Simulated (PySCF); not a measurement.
## A study: Cl2F2Si, SMILES `F[Si](F)(Cl)Cl`

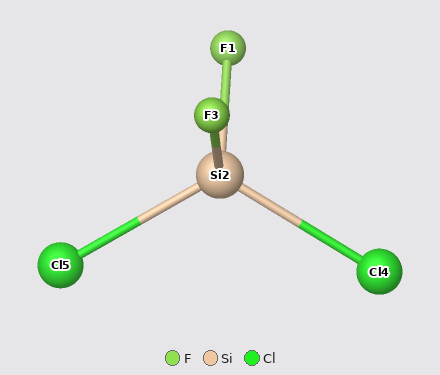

The molecule, with its atoms numbered as below. No frequency check shows the geometry to be a minimum.

Geometry (Å), atoms numbered from 1:

```
F1      -0.0001   -1.2745   -1.2250
Si2      0.0000   -0.2525   -0.0001
F3       0.0001   -1.2745    1.2251
Cl4     -1.6825    0.7787    0.0001
Cl5      1.6824    0.7787   -0.0001
```

## 1. Bonding charge

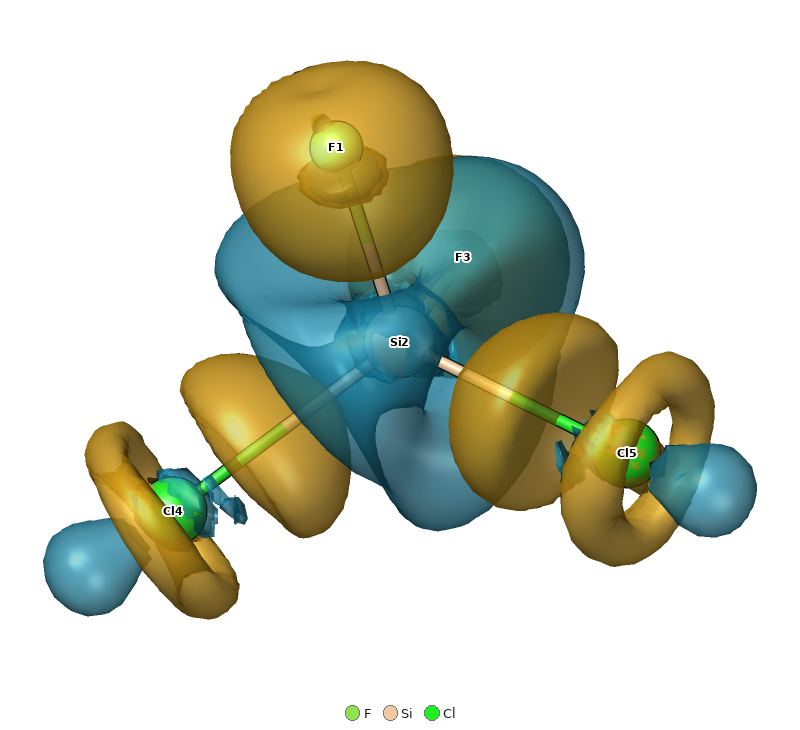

Deformation density (molecule less spherical, spin-averaged free atoms at the same positions), surfaces at ±0.05 e/Å³; yellow: gain, teal: loss.

Level of theory: PBE0/def2-TZVP (PySCF), at a geometry from GFN2-xTB.

**Describe the bonding that the map shows.**

Si2–Cl5 and Si2–Cl4: +0.12 e/Å³ at the bond critical point (bond length 1.97 Å, Mayer order 1.3). F1–Si2 and Si2–F3: +0.10 e/Å³ at the bond critical point (bond length 1.59 Å, Mayer order 1.2); up to 0.6 Å beside the axis the gain reaches +0.35 e/Å³. In all, 1.1 electrons gather in the regions of gain relative to the promolecule. A small or negative value marks a very polar bond, one between electron-rich atoms, whose free-atom densities already overlap strongly, a long bond to a heavier atom, or a closed-shell contact such as a hydrogen bond.

**Where do the Hirshfeld charges lie?**

The highest Hirshfeld charge is on Si2 (+0.47 e), the lowest on F1 and F3 (−0.19 e).

## 2. Bond critical points

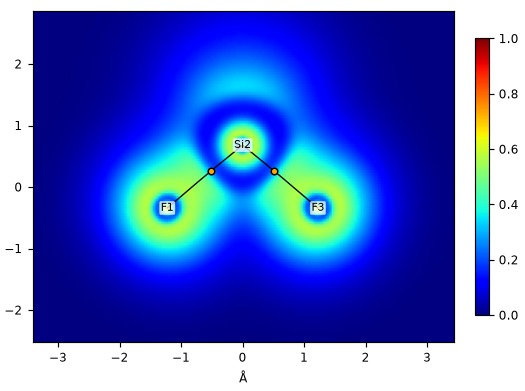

Localised orbital locator (LOL) in the plane of F1, Si2 and F3, with bond paths and bond critical points (dots).

**Rank the bonds in the plane by LOL at their critical points.**

F1–Si2 and Si2–F3: about 0.27. Values above 0.5 mark slow, localised electrons, as in shared pairs; low values at a critical point mark a polar or closed-shell contact whose critical point lies between the shells.

**Where along F1–Si2 does the critical point lie?**

0.93 Å from F1 and 0.67 Å from Si2.

## 3. Local ionisation energy

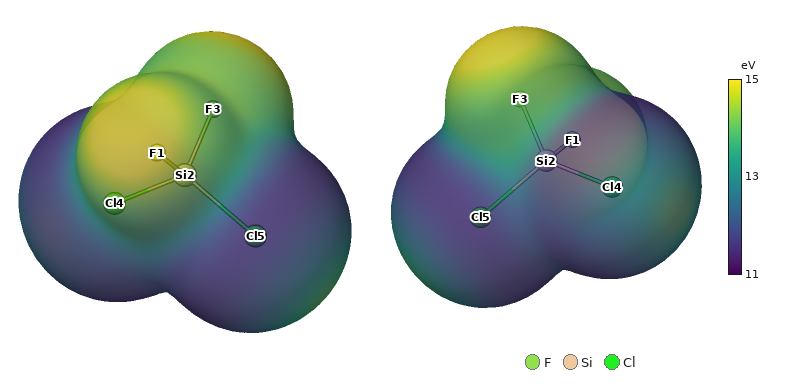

Average local ionisation energy on the surface of electron density 0.001 a.u. (back view left, front view right).

**Where are the most loosely bound electrons on this surface?**

The lowest value is 11.5 eV, 2.1 Å from Cl4, and at like points elsewhere. For comparison, the highest occupied orbital lies at −10.2 eV.

**What volume does the surface enclose, and what is the dipole moment?**

About 106 Å³; the dipole moment is 1.5 D.

## 4. In an electric field

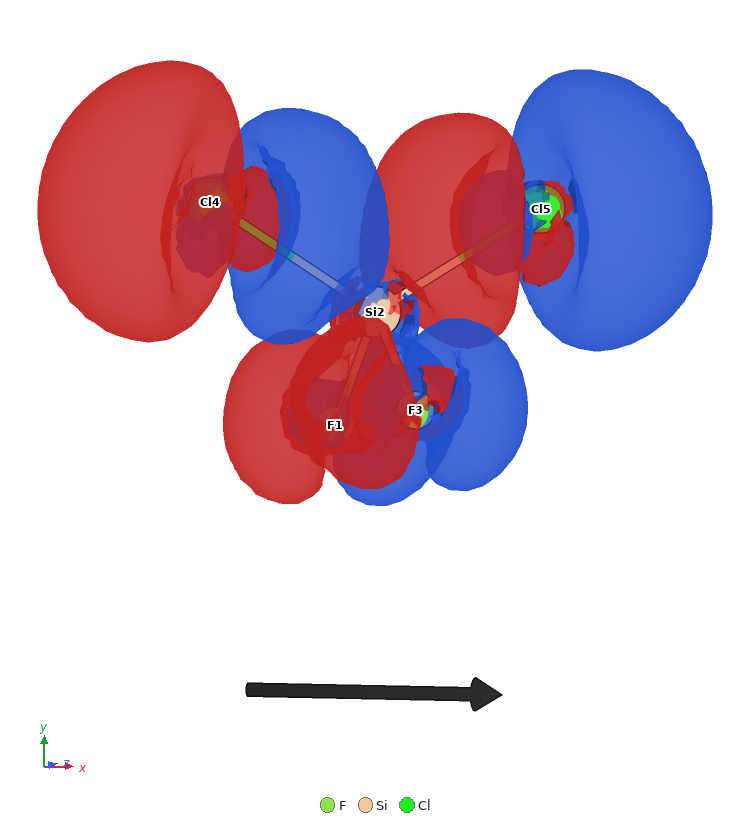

Change of the electron density in a uniform field of 0.21 V/Å along +x (arrow), surfaces at ±0.001 e/Å³ (red: gain, blue: loss).

Method: PBE0/def2-TZVP; geometry: GFN2-xTB; program: PySCF. A basis without diffuse functions makes polarisabilities too small.

**How large is the response?**

The induced dipole is 0.53 D (along the field); α along this axis, from the fields in both directions, is 52 bohr³ (7.8 Å³).

**Which atoms gain and lose the most charge?**

Electrons gather most on Cl4 (Hirshfeld charge changes by −0.018 e) and leave Cl5 most (+0.018 e); 0.046 electrons are displaced in all.

## 5. Removing or adding an electron

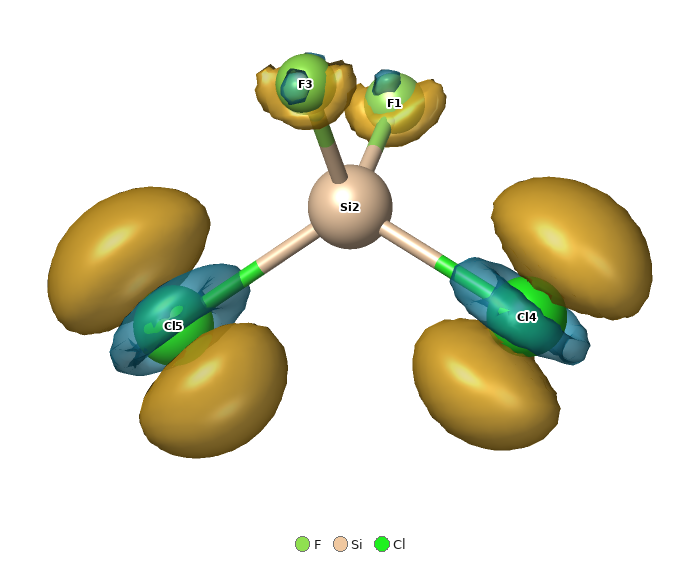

Fukui function f⁻ = ρ(N) − ρ(N−1) at fixed geometry, surfaces at ±0.04 e/Å³ (yellow positive, teal negative).

**On which atoms does the density change most on removal of an electron?**

f⁻ (Hirshfeld-condensed) is largest on Cl4 and Cl5 (0.39 each); the vertical ionisation energy is 12.48 eV (the stability of the cation's solution wasn't checked). Condensed values hint at sites of electrophilic attack but needn't mark the atom that reacts. Orbital relaxation makes it negative in places (0.13 e in all).

```
atom     f⁻  charge
  F1  +0.06   −0.19
 Si2  +0.09   +0.47
  F3  +0.06   −0.19
 Cl4  +0.39   −0.04
 Cl5  +0.39   −0.04
```

The PySCF runs shown took 32 s, 75 s and 93 s on 1 thread of Arm Neoverse N1, on a shared host.
